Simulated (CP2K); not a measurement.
**A workflow on CH7AsN2 (SMILES C[As](N)N)**

We compute a geometry optimisation (PM6), then the harmonic vibrations of CH7AsN2. 

The results are computed with CP2K 2026.2.

**1. The molecule**

CH7AsN2 has 11 atoms, charge 0, and is taken as a singlet. As SMILES, `C[As](N)N`. The start is not the relaxed shape. The run starts from this shape.

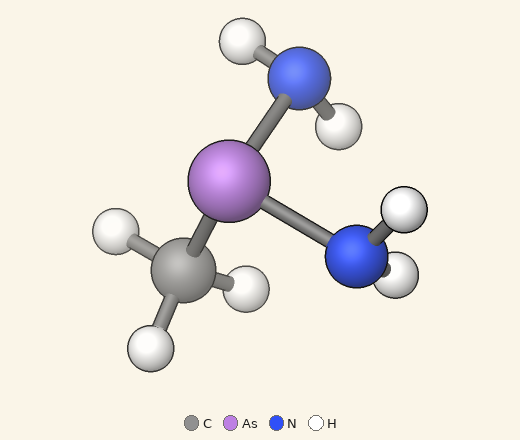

Viewed from a chosen angle; carbon grey, arsenic purple, nitrogen blue, hydrogen white.

**2. A structure relaxation at PM6 (run 1)**

File calc.inp:

```
&FORCE_EVAL
  METHOD QUICKSTEP
  &DFT
    &QS
      METHOD PM6
      EPS_DEFAULT 1.0E-10
      &SE
        &COULOMB
          CUTOFF [angstrom] 50
          RC_RANGE [angstrom] 0
        &END
        &EXCHANGE
          CUTOFF [angstrom] 50
          RC_RANGE [angstrom] 0
        &END
      &END
    &END
    # no periodic images
    &POISSON
      PERIODIC NONE
      POISSON_SOLVER ANALYTIC
    &END
    &SCF
      SCF_GUESS ATOMIC
      EPS_SCF 1.0E-07
      MAX_SCF 80
      &DIAGONALIZATION
        ALGORITHM STANDARD
      &END
      &MIXING
        METHOD DIRECT_P_MIXING
        ALPHA 0.4
      &END
    &END
    # extra output
    &PRINT
      &MOMENTS
        PERIODIC F
        REFERENCE COM
        MAX_MOMENT 1
      &END
      &MULLIKEN OFF
      &END
      &HIRSHFELD OFF
      &END
    &END
  &END
  # structure
  &SUBSYS
    &CELL
      ABC 15 15.3 15.6
      PERIODIC NONE
    &END
    &COORD
      C      6.725156     8.641584     8.285496
      As     8.472632     7.980001     8.300936
      N      8.120736     6.619352     9.581082
      N      8.257430     6.758616     6.802575
      H      6.511302     9.324266     7.340036
      H      6.538284     9.279669     9.241106
      H      6.023364     7.857344     8.264528
      H      8.976636     5.975734     9.617086
      H      7.297700     6.114069     9.400578
      H      8.137142     7.323648     5.982914
      H      7.272220     6.324409     6.958266
    &END
  &END
&END
# ionic moves
&MOTION
  &GEO_OPT
    OPTIMIZER LBFGS
    MAX_ITER 100
    MAX_FORCE 1.0E-04
    RMS_FORCE 6.7E-05
  &END
  # extra output
  &PRINT
    &TRAJECTORY
      &EACH
        GEO_OPT 1
      &END
    &END
    &FORCES ON
      &EACH
        GEO_OPT 1
      &END
    &END
    &RESTART OFF
    &END
    &RESTART_HISTORY OFF
    &END
  &END
&END
&GLOBAL
  PROJECT_NAME calc
  RUN_TYPE GEO_OPT
  PRINT_LEVEL LOW
&END
```

Run with:

```sh
$ OMP_NUM_THREADS=1 cp2k.psmp -i calc.inp -o calc.out
```

The program printed:

```text
CP2K| version string:                                       CP2K version 2026.2
 CP2K| Input file name                                                  calc.inp

 GLOBAL| Basis set file name                                           BASIS_SET
 GLOBAL| Potential file name                                           POTENTIAL
 GLOBAL| Coordinate file name                                      __STD_INPUT__
 GLOBAL| Method name                                                        CP2K
 GLOBAL| Project name                                                       calc
 GLOBAL| Run type                                                        GEO_OPT
 GLOBAL| FFT library                                                       FFTW3
 GLOBAL| Diagonalization library                                       ScaLAPACK
 GLOBAL| Global print level                                                  LOW
 GLOBAL| Total number of message passing processes                             1
 GLOBAL| Number of threads for this process                                    1
 GLOBAL| CPU model name                                                  UNKNOWN

 GENERATE|  Preliminary Number of Bonds generated:                             0
 GENERATE|  Achieved consistency in connectivity generation.

                                   2008 - 2015

[... 190 lines left out ...]
  *** SCF run converged in    16 steps ***
[... 263 lines left out ...]
 OPT| Total energy [hartree]                                      -25.7796973287
[... 256 lines left out ...]
 OPT| Convergence limit for RMS gradient                            0.0000670000
[... 285 lines left out ...]
 SE_DIPOLE| Moment [a.u.]           0.55056255       0.26492863       0.22797435
[... 256 lines left out ...]
 OPT| RMS step size is converged                                              NO
[... 306 lines left out ...]
  Total energy [eV]:                                         -701.85989322843488
[... 254 lines left out ...]
 OPT| Convergence limit for maximum step size                       0.0030000000
[... 263 lines left out ...]
 OPT| Total energy [hartree]                                      -25.7928981049
[... 245 lines left out ...]
 OPT| Convergence limit for RMS gradient                            0.0000670000
[... 276 lines left out ...]
 SE_DIPOLE| Moment [a.u.]           0.32013523       0.61631236       0.04385621
[... 236 lines left out ...]
 SE_DIPOLE| Derivative [a.u.]       0.00000000       0.00000000       0.00000000
[... 29 lines left out ...]
 -------------------------------------------------------------------------------
```

It took 2 s on 1 thread of Arm Neoverse V1, shared host.

The path in brief:

| step | energy from the first frame kept (eV) | largest force (eV/Å) |
| --- | --- | --- |
| 1 | 0.0000 | 1.2159 |
| 4 | -0.2580 | 0.8655 |
| 7 | -0.4129 | 0.9133 |
| 10 | -0.4856 | 0.2970 |
| 13 | -0.5074 | 0.1056 |
| 16 | -0.5130 | 0.0834 |
| 19 | -0.5181 | 0.1641 |
| 22 | -0.5280 | 0.3706 |
| 25 | -0.5366 | 0.1242 |
| 28 | -0.5483 | 0.3417 |
| 31 | -0.5608 | 0.4003 |
| 34 | -0.5775 | 0.1215 |
| 37 | -0.5873 | 0.1885 |
| 40 | -0.5964 | 0.0897 |
| 43 | -0.6017 | 0.1402 |
| 46 | -0.6090 | 0.0962 |
| 49 | -0.6130 | 0.1183 |
| 52 | -0.6143 | 0.0479 |
| 55 | -0.6158 | 0.0456 |
| 58 | -0.6169 | 0.0240 |
| 61 | -0.6171 | 0.0140 |
| 64 | -0.6173 | 0.0180 |
| 67 | -0.6175 | 0.0172 |
| 70 | -0.6176 | 0.0094 |
| 73 | -0.6176 | 0.0044 |

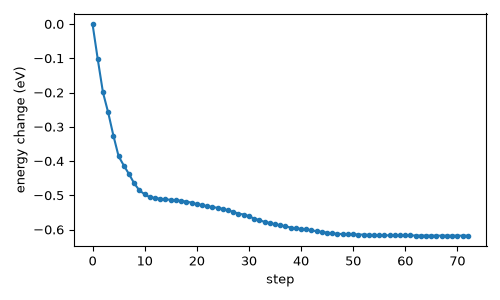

Energy along the run.

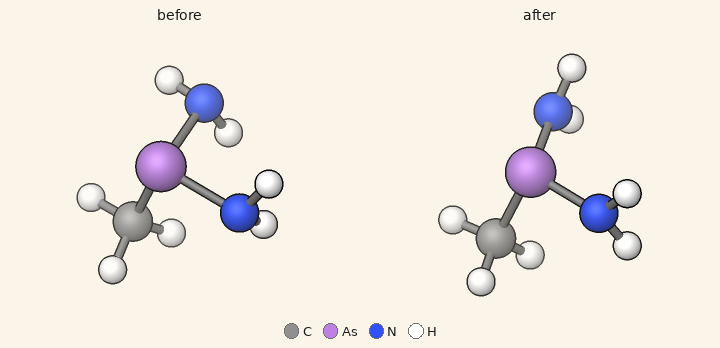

Before and after, at one scale.

After the run. Bond lengths: C1–As2 1.952 Å, As2–N3 1.757 Å, As2–N4 1.757 Å, C1–H5 1.098 Å, C1–H6 1.098 Å, C1–H7 1.095 Å, N3–H8 1.016 Å, N3–H9 1.013 Å, N4–H10 1.016 Å, N4–H11 1.014 Å. Some angles: C1–As2–N3 100.5°, C1–As2–N4 100.4°, N3–As2–N4 111.8°, As2–C1–H5 110.4°, As2–C1–H6 110.3°, As2–C1–H7 114.7°, As2–N3–H8 121.9°, As2–N3–H9 126.5°, As2–N4–H10 121.8°, As2–N4–H11 126.4°.

**3. The harmonic vibrations at PM6 (run 2)**

File molecule.xyz:

```xyz
11

C      6.559722     8.670384     8.376510
As     8.299410     7.817707     8.140168
N      8.276696     6.672106     9.471909
N      8.055986     7.022240     6.592301
H      6.388168     9.415267     7.588082
H      6.518385     9.192345     9.341791
H      5.707101     7.983440     8.353414
H      9.080300     6.091585     9.693726
H      7.464329     6.189855     9.838533
H      8.798869     6.500399     6.136312
H      7.183636     6.643365     6.241857
```

File job.py:

```python
import numpy as np
from ase.io import read
from ase.calculators.cp2k import CP2K
from ase.vibrations import Vibrations
from ase.thermochemistry import IdealGasThermo

atoms = read("molecule.xyz")
atoms.set_cell([15.4, 15.3, 15.7])
atoms.center()
template = """
&FORCE_EVAL
    METHOD Quickstep
    &DFT
        # Quickstep
        &QS
            METHOD PM6
            EPS_DEFAULT 1.0E-10
            &SE
                &COULOMB
                    CUTOFF [angstrom] 50
                    RC_RANGE [angstrom] 0
                &END COULOMB
                &EXCHANGE
                    CUTOFF [angstrom] 50
                    RC_RANGE [angstrom] 0
                &END EXCHANGE
            &END SE
        &END QS
        # no periodic images
        &POISSON
            PERIODIC NONE
            POISSON_SOLVER ANALYTIC
        &END POISSON
        &SCF
            SCF_GUESS ATOMIC
            EPS_SCF 1.0E-08
            MAX_SCF 80
            &DIAGONALIZATION
                ALGORITHM STANDARD
            &END DIAGONALIZATION
            &MIXING
                METHOD DIRECT_P_MIXING
                ALPHA 0.4
            &END MIXING
        &END SCF
        &PRINT
            &MOMENTS
                PERIODIC F
                REFERENCE COM
                MAX_MOMENT 1
            &END MOMENTS
            &MULLIKEN OFF
            &END MULLIKEN
            &HIRSHFELD OFF
            &END HIRSHFELD
        &END PRINT
    &END DFT
    # structure
    &SUBSYS
    &END SUBSYS
&END FORCE_EVAL
"""
calc = CP2K(command="cp2k.psmp -s", label="calc", inp=template, basis_set=None, basis_set_file=None, potential_file=None, pseudo_potential=None, xc=None, cutoff=None, max_scf=None, charge=None, uks=False,
            force_eval_method=None, print_level="LOW", poisson_solver=None, stress_tensor=False)
atoms.calc = calc
energy = atoms.get_potential_energy()
print(f"energy {energy:.6f} eV")
vib = Vibrations(atoms, delta=0.01)
vib.run()
vib.summary()
modes = vib.get_energies()[-27:]
thermo = IdealGasThermo(vib_energies=modes, potentialenergy=energy, atoms=atoms, geometry="nonlinear", symmetrynumber=1, spin=0, ignore_imag_modes=True)
thermo.get_gibbs_energy(temperature=500, pressure=101325.0)
```

Run with:

```sh
$ OMP_NUM_THREADS=1 python job.py
```

The program printed:

```text
energy -701.860822 eV
---------------------
  #    meV     cm^-1
---------------------
  0    0.8i      6.2i
  1    0.5i      4.0i
  2    0.0i      0.1i
  3    0.0i      0.0i
  4    0.0       0.1
  5    0.5       3.9
  6    8.0      64.7
  7   23.6     190.5
  8   27.3     220.1
  9   30.3     244.5
 10   32.0     258.3
 11   34.0     274.4
 12   64.0     516.3
 13   69.2     558.5
 14   75.8     611.7
 15   76.9     620.6
 16   87.9     708.9
 17   98.2     792.0
 18   99.8     804.6
 19  109.2     881.2
 20  113.8     918.0
 21  153.4    1237.1
 22  154.3    1244.6
 23  155.4    1253.3
 24  198.4    1600.6
 25  198.6    1602.1
 26  333.2    2687.6
 27  333.3    2688.1
 28  344.1    2775.4
 29  347.4    2802.0
 30  347.6    2803.4
 31  354.1    2855.8
 32  354.6    2859.8
---------------------
Zero-point energy: 2.113 eV
Enthalpy components at T = 500.00 K:
===============================
Enthalpy components at T = 500.00 K:
===============================
E_pot               -701.861 eV
E_ZPE                  2.112 eV
Cv_trans (0->T)        0.065 eV
Cv_rot (0->T)          0.065 eV
Cv_vib (0->T)          0.328 eV
-------------------------------
U                   -699.291 eV
===============================
(C_v -> C_p)           0.043 eV
-------------------------------
H                   -699.248 eV
===============================

Entropy components at T = 500.00 K and P = 101325.0 Pa:
=================================================
{"":15s}{"S":13s}     {"T*S:13s}
S_trans (1 bar)    0.0018606 eV/K        0.930 eV
S_rot              0.0011747 eV/K        0.587 eV
S_elec             0.0000000 eV/K        0.000 eV
S_vib              0.0012419 eV/K        0.621 eV
S (1 bar -> P)    -0.0000011 eV/K       -0.001 eV
-------------------------------------------------
S                  0.0042760 eV/K        2.138 eV
=================================================

Free energy components at T = 500.00 K and P = 101325.0 Pa:
=======================
    H       -699.248 eV
 -T*S         -2.138 eV
-----------------------
    G       -701.386 eV
=======================
```

calc.out, cut to the lines that bear on the results:

```text
CP2K| version string:                                       CP2K version 2026.2
[...]
 GLOBAL| Method name                                                        CP2K
[...]
 GLOBAL| Run type                                                   ENERGY_FORCE
[...]
  *** SCF run converged in    31 steps ***
[...]
  *** SCF run converged in    21 steps ***
[...]
 SE_DIPOLE| Moment [Debye]          0.81150280       1.56617958       0.14739872
 SE_DIPOLE| Derivative [a.u.]       0.00000000       0.00000000       0.00000000
 ENERGY| Total FORCE_EVAL ( QS ) energy [hartree]            -25.792843339720541
[...]
 Number of electrons:                                                         26
[...]
     1 P_Mix/Diag. 0.40E+00    0.0     0.02624496       -25.7911283275 -2.58E+01
[...]
     4 DIIS/Diag.  0.86E-03    0.0     0.00114268
```

It took 3.6 s on 1 thread of Arm Neoverse V1, shared host.

**4. Outcome**

```
                                                          quantity             value
                               run 1, PM6: total energy at the end      -25.79291 Eh
                                         run 1, PM6: dipole moment            1.77 D
                                     run 1, PM6: heat of formation     24.5 kcal/mol
                            run 2, PM6: lowest harmonic wavenumber           65 cm⁻¹
                           run 2, PM6: highest harmonic wavenumber         2860 cm⁻¹
                                     run 2, PM6: zero-point energy      203.8 kJ/mol
run 2, PM6: ideal-gas entropy at 500 K (symmetry number 1 as used)  98.6 cal/(mol K)
```

The optimisation (run 1, PM6) took 72 steps. All 27 modes are real, so the shape is a minimum at this level.
